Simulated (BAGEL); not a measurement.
**GaNH3ClO (SMILES [NH2][Ga]([OH])[Cl]): B3LYP/6-31G(d) (density fitting with qzvpp-jkfit, spherical functions)**

Aim: the energy change on altering one bond length of GaNH3ClO at B3LYP/6-31G* (density fitting with qzvpp-jkfit, spherical functions), from 2 runs. 

Program for the calculation: BAGEL 1.2.2.

1 further run of the same task is left out (it didn't finish).

**1. The structure to begin with**

GaNH3ClO has 7 atoms, charge 0, and is taken as a singlet. As SMILES, `[NH2][Ga]([OH])[Cl]`. Geometry: a GFN2-xTB relaxation, a rough one for these elements and not checked as a minimum. This is one conformer, not always the lowest.

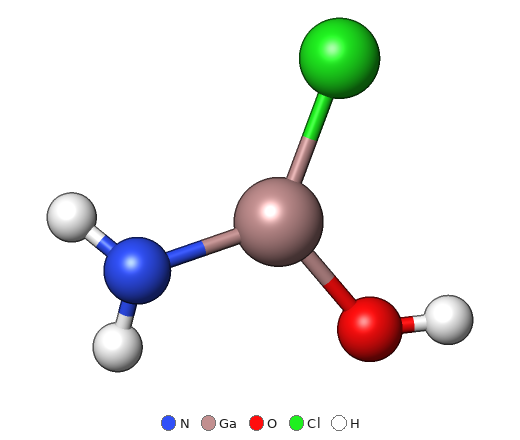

The structure, seen from a chosen angle (nitrogen blue, gallium pink, oxygen red, chlorine green, hydrogen white).

**2. A single-point energy at B3LYP/6-31G(d) (density fitting with qzvpp-jkfit, spherical functions)**

calc.json reads:

```json
{ "bagel": [

{
  "title": "molecule",
  "basis": "6-31gs.json",
  "df_basis": "qzvpp-jkfit",
  "angstrom": true,
  "geometry": [
    { "atom": "N", "xyz": [      -0.481790,       1.367040,      -0.147770 ] },
    { "atom": "Ga", "xyz": [      -0.071060,      -0.419500,      -0.224170 ] },
    { "atom": "O", "xyz": [       1.346160,      -0.857040,       0.692320 ] },
    { "atom": "Cl", "xyz": [      -1.016630,      -1.864050,      -1.394700 ] },
    { "atom": "H", "xyz": [      -1.449630,       1.647340,      -0.266410 ] },
    { "atom": "H", "xyz": [      -0.081700,       1.847360,       0.651620 ] },
    { "atom": "H", "xyz": [       1.754650,      -1.721150,       0.689120 ] }
  ]
},

{
  "title": "ks",
  "xc_func": "b3lyp"
},

{
  "title": "print",
  "file": "orbitals.molden",
  "orbitals": true
}

]}
```

The basis set 6-31G* is read from a file made from the Basis Set Exchange's data (not shown).

Started as:

```bash
$ BAGEL_NUM_THREADS=1 BAGEL calc.json > calc.out
```

Standard output:

```text
* using 1 threads per process

  ===============================================================
  ===============================================================

  *** Geometry ***

  { "atom" : "N", "xyz" : [     -0.910451,      2.583331,     -0.279245 ] },
  { "atom" : "Ga", "xyz" : [     -0.134284,     -0.792740,     -0.423620 ] },
  { "atom" : "O", "xyz" : [      2.543874,     -1.619571,      1.308295 ] },
  { "atom" : "Cl", "xyz" : [     -1.921152,     -3.522544,     -2.635601 ] },
  { "atom" : "H", "xyz" : [     -2.739404,      3.113021,     -0.503442 ] },
  { "atom" : "H", "xyz" : [     -0.154391,      3.491004,      1.231383 ] },
  { "atom" : "H", "xyz" : [      3.315808,     -3.252502,      1.302248 ] },

  Number of auxiliary basis functions:      602

  Since a DF basis is specified, we compute 2- and 3-index integrals:
    o Being stored without compression. Storage requirement is 0.034 GB

  Number of basis functions:       84
  Number of electrons      :       66

    * METHOD: MOLECULE                             0.43

  *** Kohn-Sham DFT ***

    * Removing 12188 points whose weight is below 1.00e-10
    * Grid points: 92154

  === Nuclear Repulsion ===
   364.0848858071

       - DIIS with orbital gradients will be used.

  === KS iteration (b3lyp / 6-31gs.json) ===
      0      -2427.49853904          0.12314090           0.42
      1      -2244.24600182          0.21219806           0.40
      2      -2421.89205868          0.11515495           0.40
      3      -2445.67669913          0.16333300           0.40
      4      -2438.10184854          0.16575647           0.40
      5      -2446.30457060          0.15474779           0.40
      6      -2445.67427560          0.15662216           0.41
      7      -2446.62501253          0.16754856           0.41
      8      -2428.18931866          0.14364205           0.40
      9      -2513.48350202          0.07989312           0.40
     10      -2460.82970360          0.16986657           0.41
     11      -2477.91114568          0.25963739           0.41
     12      -2460.55055188          0.18457563           0.41
     13      -2457.47193111          0.16004192           0.41
     14      -2506.00795760          0.11210068           0.40
     15      -2502.82285643          0.13375346           0.40
     16      -2513.87840762          0.07380069           0.41
     17      -2509.93491262          0.08375401           0.40
     18      -2515.04309907          0.05366004           0.40
     19      -2515.62550661          0.04935986           0.41
     20      -2516.08894398          0.03472324           0.41
     21      -2516.67203572          0.00423517           0.40
     22      -2516.68095954          0.00142470           0.40
     23      -2516.68268774          0.00030292           0.40
     24      -2516.68277938          0.00007095           0.40
     25      -2516.68278231          0.00003292           0.40
     26      -2516.68278283          0.00000851           0.41
     27      -2516.68278286          0.00000154           0.40
     28      -2516.68278286          0.00000045           0.41
     29      -2516.68278286          0.00000033           0.41
     30      -2516.68278286          0.00000007           0.41
     31      -2516.68278286          0.00000006           0.40
     32      -2516.68278286          0.00000001           0.41
     33      -2516.68278286          0.00000000           0.39
    * SCF iteration converged.

    * Permanent dipole moment:
           (    0.148378,    -0.176058,    -0.459558) a.u.

    * METHOD: KS                                  14.17

    * METHOD: PRINT                                0.02

  ===============================================================
```

Wall time 15 s (1 thread of Arm Neoverse V1, shared host); peak memory 0.43 GiB.

**3. The distorted shape at the same level**

input.json reads:

```json
{ "bagel": [

{
  "title": "molecule",
  "basis": "6-31gs.json",
  "df_basis": "qzvpp-jkfit",
  "angstrom": true,
  "geometry": [
    { "atom": "N", "xyz": [    0.002169,    1.226879,   -0.088445 ] },
    { "atom": "Ga", "xyz": [    0.412899,   -0.559661,   -0.164845 ] },
    { "atom": "O", "xyz": [    1.830119,   -0.997201,    0.751645 ] },
    { "atom": "Cl", "xyz": [   -0.532671,   -2.004211,   -1.335375 ] },
    { "atom": "H", "xyz": [   -1.449630,    1.647340,   -0.266410 ] },
    { "atom": "H", "xyz": [    0.402259,    1.707199,    0.710945 ] },
    { "atom": "H", "xyz": [    2.238609,   -1.861311,    0.748445 ] }
  ]
},
{
  "title": "ks",
  "xc_func": "b3lyp"
},
{
  "title": "print",
  "file": "orbitals.molden",
  "orbitals": true
}

]}
```

The basis set 6-31G* is read from a file made from the Basis Set Exchange's data (not shown).

Started as:

```bash
$ BAGEL_NUM_THREADS=1 BAGEL input.json > input.out
```

Standard output:

```text
* using 1 threads per process

  ===============================================================
  ===============================================================

  *** Geometry ***

  { "atom" : "N", "xyz" : [      0.004099,      2.318465,     -0.167137 ] },
  { "atom" : "Ga", "xyz" : [      0.780266,     -1.057606,     -0.311512 ] },
  { "atom" : "O", "xyz" : [      3.458424,     -1.884437,      1.420403 ] },
  { "atom" : "Cl", "xyz" : [     -1.006602,     -3.787410,     -2.523493 ] },
  { "atom" : "H", "xyz" : [     -2.739404,      3.113021,     -0.503442 ] },
  { "atom" : "H", "xyz" : [      0.760159,      3.226139,      1.343491 ] },
  { "atom" : "H", "xyz" : [      4.230358,     -3.517368,      1.414356 ] },

  Number of auxiliary basis functions:      602

  Since a DF basis is specified, we compute 2- and 3-index integrals:
    o Being stored without compression. Storage requirement is 0.034 GB

  Number of basis functions:       84
  Number of electrons      :       66

    * METHOD: MOLECULE                             0.43

  *** Kohn-Sham DFT ***

    * Removing 11652 points whose weight is below 1.00e-10
    * Grid points: 92690

  === Nuclear Repulsion ===
   361.6269269753

       - DIIS with orbital gradients will be used.

  === KS iteration (b3lyp / 6-31gs.json) ===
      0      -2428.12318071          0.12266960           0.42
      1      -2247.34104477          0.21152500           0.40
      2      -2422.53225732          0.11484721           0.40
      3      -2446.12722250          0.16185131           0.40
      4      -2447.30776025          0.16050260           0.40
      5      -2447.51902886          0.15855687           0.39
      6      -2447.46899318          0.15835965           0.40
      7      -2447.60446729          0.15919515           0.40
      8      -2428.64276066          0.14273319           0.39
      9      -2513.34293349          0.07980851           0.39
     10      -2459.62616837          0.16209055           0.39
     11      -2471.50737997          0.25698707           0.40
     12      -2464.65369999          0.21490252           0.40
     13      -2458.24145272          0.16695423           0.40
     14      -2507.06664634          0.10665609           0.39
     15      -2503.61263104          0.12802902           0.40
     16      -2513.96004482          0.06178648           0.40
     17      -2509.72739718          0.08088465           0.40
     18      -2516.19709462          0.02875586           0.39
     19      -2516.39176867          0.01876357           0.40
     20      -2516.51278913          0.01364988           0.40
     21      -2516.59075331          0.00383483           0.42
     22      -2516.59827421          0.00068438           0.40
     23      -2516.59847767          0.00011051           0.39
     24      -2516.59848506          0.00002195           0.39
     25      -2516.59848531          0.00001078           0.40
     26      -2516.59848534          0.00000608           0.40
     27      -2516.59848536          0.00000114           0.40
     28      -2516.59848536          0.00000138           0.40
     29      -2516.59848536          0.00000031           0.40
     30      -2516.59848536          0.00000010           0.40
     31      -2516.59848536          0.00000005           0.40
     32      -2516.59848536          0.00000004           0.40
     33      -2516.59848536          0.00000001           0.40
    * SCF iteration converged.

    * Permanent dipole moment:
           (    0.137233,    -0.165265,    -0.465864) a.u.

    * METHOD: KS                                  14.01

    * METHOD: PRINT                                0.02

  ===============================================================
```

It took 15 s on 1 thread of Arm Neoverse V1, shared host; peak memory 0.43 GiB.

**4. Summary of results**

At B3LYP/6-31G* (density fitting with qzvpp-jkfit, spherical functions):

| quantity | value |
| --- | --- |
| first shape: total energy | -2516.68278 Eh |
| first shape: dipole moment | 1.31 D |
| first shape: HOMO energy | -7.28 eV |
| first shape: LUMO energy | -0.96 eV |
| first shape: HOMO–LUMO gap | 6.31 eV |
| distorted shape: total energy | -2516.59849 Eh |
| distorted shape: dipole moment | 1.30 D |
| distorted shape: HOMO energy | -7.21 eV |
| distorted shape: LUMO energy | -1.87 eV |
| distorted shape: HOMO–LUMO gap | 5.34 eV |
| energy change with the N1–H5 bond stretched from 1.015 to 1.522 Å | 2.294 eV |

**Reading.** With the N1–H5 bond stretched from 1.015 to 1.522 Å the energy rises by 2.29 eV (221 kJ/mol). The first shape isn't relaxed at this level, so the change isn't measured from a minimum.
